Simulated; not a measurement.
**Geometry relaxation of GeH₅O**

- system: GeH₅O, multiplicity 2
- method: UKS PBE0-D4/def2-TZVP

The input holds or restrains some coordinates. It belongs to a series of runs on one base structure; here: pulled along the bonds that form and break, towards end B. Figures and captions count atoms from 1; the log counts them from 0 in places.

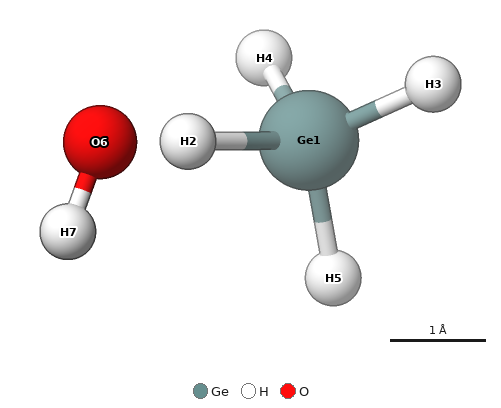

*The starting structure (ball-and-stick view, seen at an oblique angle; atoms are numbered from 1 in the order of the input). Sticks mark near contacts.*

Bond lengths as drawn: Ge–H 1.55 to 1.80 Å and H–O 1.01 Å.

**Input**
```yaml
crystal:
  periodic: [false, false, false]
  atoms:
    - { symbol: Ge, position_ang: [0.0, 0.0, 0.0] }
    - { symbol: H, position_ang: [0.0, 0.0, 1.8] }
    - { symbol: H, position_ang: [1.4616, 0.0, -0.5162] }
    - { symbol: H, position_ang: [-0.73, 1.2648, -0.5162] }
    - { symbol: H, position_ang: [-0.73, -1.2648, -0.5162] }
    - { symbol: O, position_ang: [0.0, 0.0, 3.11] }
    - { symbol: H, position_ang: [-0.5144, -0.8011, 3.4471] }
magnetization:
  spin_polarized: true
  initial_magnetization: 1
basis:
  gaussian: { orbitals: def2-TZVP }
hamiltonian:
  xc: pbe0
  dispersion: d4
relax:
  f_tol: 0.15
  max_steps: 25
  restrain:
    - { distance: [1, 5], at: 1.01, k: 30.0 }
    - { distance: [0, 1], at: 2.75, k: 30.0 }
```

Hardware: 4 threads of Arm Neoverse V1, 24 GiB of memory available, shared host.

Launched with:
```bash
dft run input.yaml --threads 4 --pin off --max-ram 5120MiB --backend cpu --events-out ev --progress --plain --runs-dir out
```

**What the program printed**
```
The last accepted step is kept in [file] (removed where the run ends without a failure and the disk answers)
Engine: dft, aarch64-unknown-linux-gnu
Functional definition: PBE0
  parameter a = 0.25
  parameter kappa = 0.804
  parameter beta = 0.06672455060314922
  exchange = (1 - a)*pbe_x(kappa = kappa, mu = beta*pi^2/3) + a*exact_x
  correlation = pbe_c(beta = beta)
772 factors; their error is unknown
mean field evaluation 1: about -58630.3919 eV, gradient 3.8e1 eV
mean field evaluation 2: about -58598.1784 eV, gradient 8.8e1 eV
mean field evaluation 4: about -58635.1847 eV, gradient 4.5e0 eV
mean field evaluation 8: about -58635.2856 eV, gradient 2.3e-1 eV
mean field evaluation 16: about -58635.5609 eV, gradient 3.7e-4 eV
mean field -58635.56089499 eV, -2154.8171182802 hartree, gradient 1.2e-5 eV, S^2 0.759699; 2 other end points of the search recorded, 0 dependent functions left out
the calculation of the forces begins
reference -58635.56092303 eV, -2154.8171193106 hartree; 23, 22 occupied and 86, 87 virtual orbitals, 772 factors
relax step   1: F+E_penalty+E_count = -58635.61638388 eV  Δ(F+E_penalty+E_count) = +0.000e0 eV  max|allowed force component| = 2.157e0 eV/Å  E_restraint = 14.88750000 eV  max|allowed force component, restraints' pulls added| = 3.966e1 eV/Å  Δτ_max = 0.0000 Å  (43 SCF iters, accepted)
  distance H 1 - O 5 = 1.3100 Å
  distance Ge 0 - H 1 = 1.8000 Å
these checks for a lower state are left out or cut short: starts, cluster_reference, orbital_swaps, neighbouring_geometries, increment
772 factors; their error is unknown
mean field -58636.22292979 eV, -2154.8414476104 hartree, gradient 1.1e-5 eV, S^2 0.753629; 0 other end points of the search recorded, 0 dependent functions left out
the calculation of the forces begins
reference -58636.22295827 eV, -2154.8414486570 hartree; 23, 22 occupied and 86, 87 virtual orbitals, 772 factors
relax step   2: F+E_penalty+E_count = -58636.28047505 eV  Δ(F+E_penalty+E_count) = -6.641e-1 eV  max|allowed force component| = 3.643e0 eV/Å  E_restraint = 5.28677420 eV  max|allowed force component, restraints' pulls added| = 2.424e1 eV/Å  Δτ_max = 0.1949 Å  (37 SCF iters, accepted)
  distance H 1 - O 5 = 1.1118 Å
  distance Ge 0 - H 1 = 2.1651 Å
these checks for a lower state are left out or cut short: starts, cluster_reference, orbital_swaps, neighbouring_geometries, increment
772 factors; their error is unknown
mean field evaluation 32: about -58635.6720 eV, gradient 1.0e1 eV
mean field -58636.46061478 eV, -2154.8501823727 hartree, gradient 1.0e-5 eV, S^2 0.753684; 0 other end points of the search recorded, 0 dependent functions left out
the calculation of the forces begins
reference -58636.46064340 eV, -2154.8501834245 hartree; 23, 22 occupied and 86, 87 virtual orbitals, 772 factors
relax step   3: F+E_penalty+E_count = -58636.51604495 eV  Δ(F+E_penalty+E_count) = -2.356e-1 eV  max|allowed force component| = 3.491e0 eV/Å  E_restraint = 1.07175915 eV  max|allowed force component, restraints' pulls added| = 6.885e0 eV/Å  Δτ_max = 0.1904 Å  (36 SCF iters, accepted)
  distance H 1 - O 5 = 0.9165 Å
  distance Ge 0 - H 1 = 2.4996 Å
these checks for a lower state are left out or cut short: starts, cluster_reference, orbital_swaps, neighbouring_geometries, increment
772 factors; their error is unknown
mean field -58636.55336878 eV, -2154.8535910193 hartree, gradient 1.3e-5 eV, S^2 0.753850; 0 other end points of the search recorded, 0 dependent functions left out
the calculation of the forces begins
reference -58636.55339778 eV, -2154.8535920849 hartree; 23, 22 occupied and 86, 87 virtual orbitals, 772 factors
relax step   4: F+E_penalty+E_count = -58636.60492397 eV  Δ(F+E_penalty+E_count) = -8.888e-2 eV  max|allowed force component| = 1.435e0 eV/Å  E_restraint = 0.00616625 eV  max|allowed force component, restraints' pulls added| = 1.508e0 eV/Å  Δτ_max = 0.1991 Å  (32 SCF iters, accepted)
  distance H 1 - O 5 = 0.9969 Å
  distance Ge 0 - H 1 = 2.7345 Å
these checks for a lower state are left out or cut short: starts, cluster_reference, orbital_swaps, neighbouring_geometries, increment
772 factors; their error is unknown
mean field -58636.65944666 eV, -2154.8574893096 hartree, gradient 1.8e-5 eV, S^2 0.752446; 0 other end points of the search recorded, 0 dependent functions left out
the calculation of the forces begins
reference -58636.65947564 eV, -2154.8574903746 hartree; 23, 22 occupied and 86, 87 virtual orbitals, 772 factors
relax step   5: F+E_penalty+E_count = -58636.71054305 eV  Δ(F+E_penalty+E_count) = -1.056e-1 eV  max|allowed force component| = 1.164e0 eV/Å  E_restraint = 0.00709549 eV  max|allowed force component, restraints' pulls added| = 8.252e-1 eV/Å  Δτ_max = 0.1048 Å  (31 SCF iters, accepted)
  distance H 1 - O 5 = 0.9900 Å
  distance Ge 0 - H 1 = 2.7414 Å
these checks for a lower state are left out or cut short: starts, cluster_reference, orbital_swaps, neighbouring_geometries, increment
772 factors; their error is unknown
mean field -58636.66908137 eV, -2154.8578433784 hartree, gradient 1.6e-5 eV, S^2 0.751982; 0 other end points of the search recorded, 0 dependent functions left out
the calculation of the forces begins
reference -58636.66911037 eV, -2154.8578444443 hartree; 23, 22 occupied and 86, 87 virtual orbitals, 772 factors
relax step   6: F+E_penalty+E_count = -58636.71992984 eV  Δ(F+E_penalty+E_count) = -9.387e-3 eV  max|allowed force component| = 1.007e0 eV/Å  E_restraint = 0.00874248 eV  max|allowed force component, restraints' pulls added| = 3.448e-1 eV/Å  Δτ_max = 0.0901 Å  (32 SCF iters, accepted)
  distance H 1 - O 5 = 0.9859 Å
  distance Ge 0 - H 1 = 2.7520 Å
these checks for a lower state are left out or cut short: starts, cluster_reference, orbital_swaps, neighbouring_geometries, increment
772 factors; their error is unknown
mean field evaluation 64: about -58636.6840 eV, gradient 7.6e-5 eV
mean field -58636.68402283 eV, -2154.8583924671 hartree, gradient 1.2e-5 eV, S^2 0.752150; 0 other end points of the search recorded, 0 dependent functions left out
the calculation of the forces begins
reference -58636.68405185 eV, -2154.8583935335 hartree; 23, 22 occupied and 86, 87 virtual orbitals, 772 factors
relax step   7: F+E_penalty+E_count = -58636.73501809 eV  Δ(F+E_penalty+E_count) = -1.509e-2 eV  max|allowed force component| = 8.365e-1 eV/Å  E_restraint = 0.01149323 eV  max|allowed force component, restraints' pulls added| = 1.341e-2 eV/Å  Δτ_max = 0.0387 Å  (33 SCF iters, accepted)
  distance H 1 - O 5 = 0.9823 Å
  distance Ge 0 - H 1 = 2.7508 Å
```

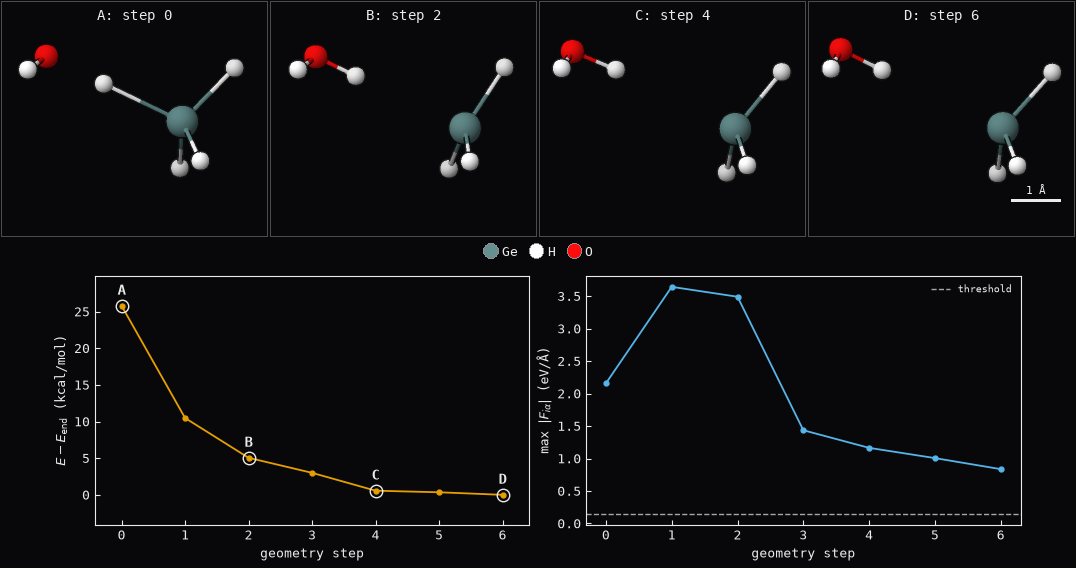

*Frames of the restrained relaxation (ball-and-stick view, seen at a tilt) above the curves, on which the letters mark them (the first geometry is step 0 here and step 1 in the log).*

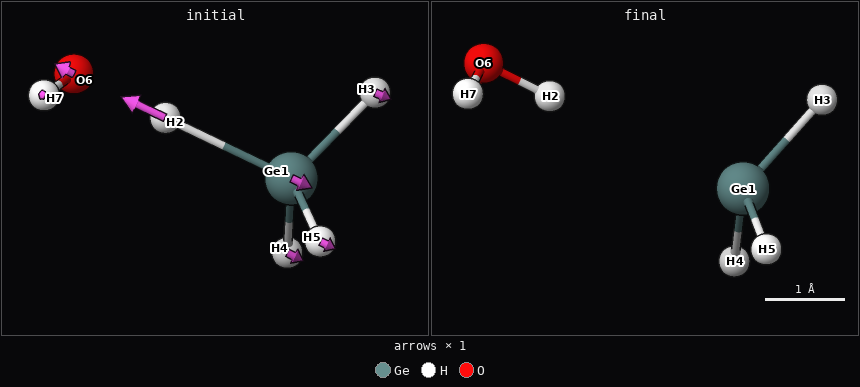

*Before (left) and after (right) the restrained relaxation, at one scale (ball-and-stick view, seen at a tilt). The pink arrows give the displacements, at true length.*

Over 6 geometry steps the energy falls by 25.8 kcal/mol. Largest force component: 2.2 eV/Å at the start, 0.84 eV/Å at the end. The largest move after the best rigid fit is that of H2, 0.65 Å. By element the largest moves are H 0.65 Å, Ge 0.31 Å, O 0.30 Å. Among the contacts that change: Ge1–H2 1.800 → 2.751 Å, H2–O6 1.310 → 0.982 Å, O6–H7 1.010 → 0.960 Å, Ge1–H3 1.550 → 1.536 Å. New bonds form: H2–O6 (1.31 → 0.98 Å). Among the angles that change: H3–Ge1–H4 109.5° → 112.1°. (Atoms are counted from 1 in the order of the input.)

```
772 factors; their error is unknown
mean field -58636.68402283 eV, -2154.8583924671 hartree, gradient 5.0e-5 eV, S^2 0.752150; 1 other end points of the search recorded, 0 dependent functions left out
the calculation of the forces begins
reference -58636.68405185 eV, -2154.8583935335 hartree; 23, 22 occupied and 86, 87 virtual orbitals, 772 factors
Total energy: -58636.73504711 eV, -2154.8602675748 hartree
Atom 0 at     0.003449     0.002079    -0.309224 Å, force    -0.003004     0.004892    -0.038620 eV/Å
Atom 1 at     0.009693     0.095736     2.440014 Å, force    -0.003980    -0.131929     0.836468 eV/Å
Atom 2 at     1.473273    -0.004076    -0.754453 Å, force     0.001704     0.000104     0.009918 eV/Å
Atom 3 at    -0.732928     1.272894    -0.760366 Å, force     0.000398    -0.002510     0.003979 eV/Å
Atom 4 at    -0.733673    -1.273557    -0.747857 Å, force    -0.001639    -0.000788     0.011226 eV/Å
Atom 5 at     0.004097    -0.054861     3.410718 Å, force     0.006061     0.129560    -0.813558 eV/Å
Atom 6 at    -0.536710    -0.839315     3.529668 Å, force     0.000460     0.000671    -0.009413 eV/Å
Dipole moment:    -0.181652    -0.224247    -0.405959 e Å
```

**Trajectory as extended XYZ (Å, eV, eV/Å), 7 frames, from step=1 to step=7**
```
7
Properties=species:S:1:pos:R:3:forces:R:3 step=1 energy=-58635.61638
Ge    0.0000    0.0000    0.0000    0.0098  -0.0106  -0.3381
H     0.0000    0.0000    1.8000   -0.1587  -0.2472   2.1574
H     1.4616    0.0000   -0.5162   -0.1706  -0.0093   0.2103
H    -0.7300    1.2648   -0.5162    0.0679  -0.1368   0.2025
H    -0.7300   -1.2648   -0.5162    0.0687   0.1196   0.1810
O     0.0000    0.0000    3.1100   -0.7080  -1.1031  -1.2986
H    -0.5144   -0.8011    3.4471    0.8908   1.3873  -1.1145
7
Properties=species:S:1:pos:R:3:forces:R:3 step=2 energy=-58636.28047
Ge    0.0001   -0.0001   -0.1703    0.0297   0.0259   0.4449
H    -0.0019   -0.0030    1.9948   -0.2330  -0.3630   3.6433
H     1.4688   -0.0001   -0.5199    0.3409  -0.0091  -0.1844
H    -0.7338    1.2711   -0.5200   -0.1859   0.3039  -0.1889
H    -0.7338   -1.2713   -0.5203   -0.1883  -0.3260  -0.1972
O    -0.0028   -0.0044    3.1067   -0.4826  -0.7518  -2.5200
H    -0.5094   -0.7933    3.4375    0.7193   1.1200  -0.9976
7
Properties=species:S:1:pos:R:3:forces:R:3 step=3 energy=-58636.51604
Ge    0.0011    0.0012   -0.3146   -0.0007  -0.0102   0.6269
H    -0.0081   -0.0125    2.1849   -0.1377  -0.2142  -2.8519
H     1.4807   -0.0002   -0.5284    0.5122  -0.0068  -0.2745
H    -0.7399    1.2815   -0.5284   -0.2649   0.4457  -0.2762
H    -0.7397   -1.2816   -0.5284   -0.2510  -0.4352  -0.2803
O    -0.0065   -0.0102    3.1014   -0.1131  -0.1766   3.4910
H    -0.5004   -0.7792    3.4221    0.2552   0.3974  -0.4351
7
Properties=species:S:1:pos:R:3:forces:R:3 step=4 energy=-58636.60492
Ge    0.0024    0.0032   -0.4290   -0.0138  -0.0214   0.6626
H     0.0226    0.0355    2.3053   -0.1524  -0.2380   1.4354
H     1.5078   -0.0011   -0.6232    0.0627   0.0025  -0.2234
H    -0.7541    1.3046   -0.6234   -0.0286   0.0553  -0.2235
H    -0.7515   -1.3023   -0.6236   -0.0217  -0.0384  -0.2193
O    -0.0186   -0.0291    3.2992    0.3666   0.5713  -1.3249
H    -0.5213   -0.8120    3.5033   -0.2128  -0.3314  -0.1069
7
Properties=species:S:1:pos:R:3:forces:R:3 step=5 energy=-58636.71054
Ge    0.0017    0.0028   -0.3440   -0.0039  -0.0048   0.4233
H     0.0397    0.0538    2.3967   -0.1275  -0.1818   1.1644
H     1.4708   -0.0001   -0.7201    0.2535   0.0001  -0.1459
H    -0.7354    1.2735   -0.7212   -0.1258   0.2188  -0.1449
H    -0.7334   -1.2704   -0.7218   -0.1235  -0.2145  -0.1400
O    -0.0249   -0.0329    3.3808    0.2542   0.3829  -1.0915
H    -0.5313   -0.8277    3.5380   -0.1269  -0.2007  -0.0656
7
Properties=species:S:1:pos:R:3:forces:R:3 step=6 energy=-58636.71993
Ge    0.0040    0.0008   -0.2833    0.0158   0.0106  -0.4038
H     0.0086    0.1011    2.4668    0.0023  -0.1528   1.0066
H     1.4618   -0.0030   -0.7902   -0.0334  -0.0028   0.1353
H    -0.7250    1.2629   -0.7904    0.0080  -0.0232   0.1247
H    -0.7270   -1.2632   -0.7845    0.0078   0.0171   0.1299
O     0.0038   -0.0566    3.4401   -0.0450   0.0884  -0.9883
H    -0.5389   -0.8431    3.5500    0.0446   0.0627  -0.0043
7
Properties=species:S:1:pos:R:3:forces:R:3 step=7 energy=-58636.73502
Ge    0.0034    0.0021   -0.3092   -0.0030   0.0049  -0.0386
H     0.0097    0.0957    2.4400   -0.0040  -0.1319   0.8365
H     1.4733   -0.0041   -0.7545    0.0017   0.0001   0.0099
H    -0.7329    1.2729   -0.7604    0.0004  -0.0025   0.0040
H    -0.7337   -1.2736   -0.7479   -0.0016  -0.0008   0.0112
O     0.0041   -0.0549    3.4107    0.0061   0.1296  -0.8136
H    -0.5367   -0.8393    3.5297    0.0005   0.0007  -0.0094
```

**Results in brief**

| quantity | value |
| --- | --- |
| outcome | converged under the restraints of the input |
| total energy | −58636.7350 eV |
| mean-field energy | −58636.6841 eV |
| ⟨S²⟩ | 0.752 |
| largest force (length of the vector) at the end, held atoms and coordinates included | 0.847 eV/Å |
| wall time | 9.8 s (CPU time 36 s) |
| peak memory | 0.23 GiB |
